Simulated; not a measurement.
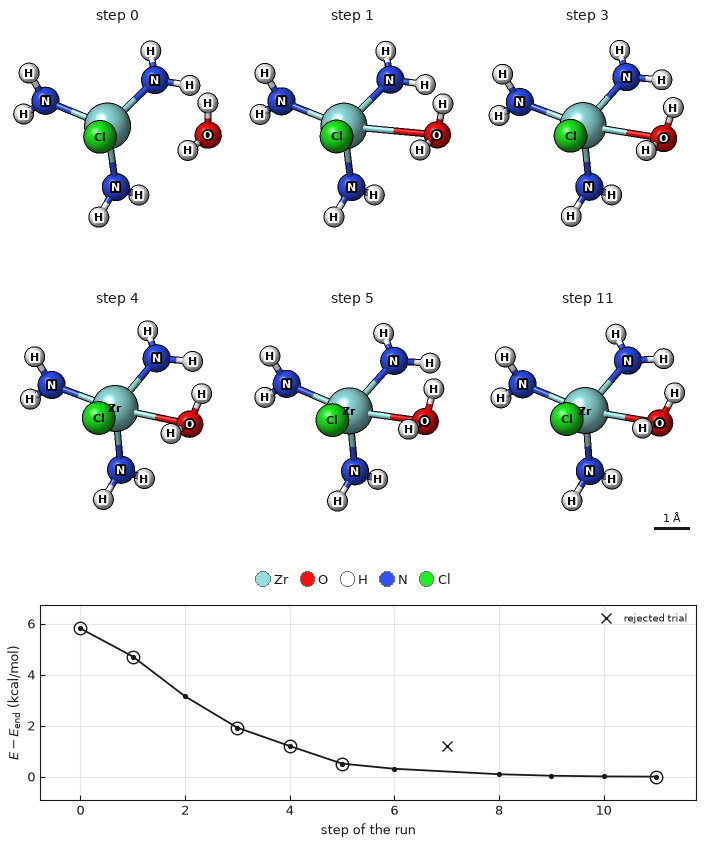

Frames of a relaxation of ZrN$_{3}$H$_{8}$OCl, marked on the history of the run. The picture is a ball-and-stick view, seen at a tilt.

The run was meant to prepare an end point of a later path (reaction) calculation, from a guessed geometry; whether the relaxed structure still is that end point isn't judged here.

Computed with RKS PBE/def2-SVP.

Input file:
```yaml
crystal:
  periodic: [false, false, false]
  atoms:
    - { symbol: Zr, position_ang: [0.015038, -0.727025, -0.236641] }
    - { symbol: O, position_ang: [0.528887, 0.765342, 2.621246] }
    - { symbol: H, position_ang: [-0.398039, 0.661648, 2.918456] }
    - { symbol: "N", position_ang: [1.809433, -0.134897, -0.991796] }
    - { symbol: H, position_ang: [2.612576, -0.772518, -1.076863] }
    - { symbol: H, position_ang: [2.122981, 0.809724, -1.246261] }
    - { symbol: "N", position_ang: [-1.144502, 0.932853, -0.018226] }
    - { symbol: H, position_ang: [-1.971368, 1.24506, -0.537541] }
    - { symbol: H, position_ang: [-0.893404, 1.638135, 0.685576] }
    - { symbol: "N", position_ang: [-0.869598, -1.749132, -1.752085] }
    - { symbol: H, position_ang: [-1.719471, -2.313151, -1.618668] }
    - { symbol: H, position_ang: [-0.537162, -1.894003, -2.711364] }
    - { symbol: Cl, position_ang: [0.240571, -2.337251, 1.669324] }
    - { symbol: H, position_ang: [0.891459, -0.136186, 2.827544] }
basis:
  gaussian: { orbitals: def2-SVP }
hamiltonian:
  xc: pbe
relax:
  f_tol: 0.03
  max_steps: 50
```

Command:
```bash
dft run input.yaml --threads 4 --pin off --max-ram 5120MiB --backend cpu --events-out ev --progress --plain --runs-dir out
```

What happens along the run?

O2 moves most after the best rigid fit: 0.58 Å. Largest moves by element: O 0.58 Å, H 0.47 Å, N 0.25 Å, Zr 0.25 Å, Cl 0.11 Å. Some distances before and after: Zr1–O2 3.265 → 2.485 Å, Zr1–H14 3.241 → 2.690 Å, Zr1–H3 3.472 → 2.947 Å, Zr1–N7 2.037 → 2.060 Å. New bonds form, among them: Zr1–O2 (3.26 → 2.48 Å). Among the angles between lasting bonds that change: Zr1–N7–H9 119.6° → 128.6°, N10–Zr1–Cl13 106.5° → 97.5°, Zr1–N7–H8 130.8° → 123.2°. After 10 accepted moves (11 points after the start) the energy has fallen by 5.81 kcal/mol. Largest force component: 0.6 eV/Å at the start, 0.028 eV/Å at the end. The line search rejected the trial step at point 7 of the run, counted from 0. From step 0 to 1: O2 moves most (0.20 Å), energy −1.10 kcal/mol. From step 1 to 3: O2 moves most (0.31 Å), energy −2.79 kcal/mol. From step 3 to 4: H14 moves most (0.16 Å), energy −0.72 kcal/mol. From step 4 to 5: H3 moves most (0.20 Å), energy −0.69 kcal/mol. From step 5 to 11: H3 moves most (0.21 Å), energy −0.51 kcal/mol.

Limits of the set-up: the start holds two separate molecules, 2.5 Å apart at their closest, whose relative position is a soft coordinate and is computed without a dispersion correction.

Run time: the PBE/def2-SVP relaxation behind this (14 atoms in its input) took 18 s on 4 threads of Intel Xeon 6975P-C (Granite Rapids), with a peak memory of 0.23 GiB. The host was shared, so the time is rough. The program was a development build.
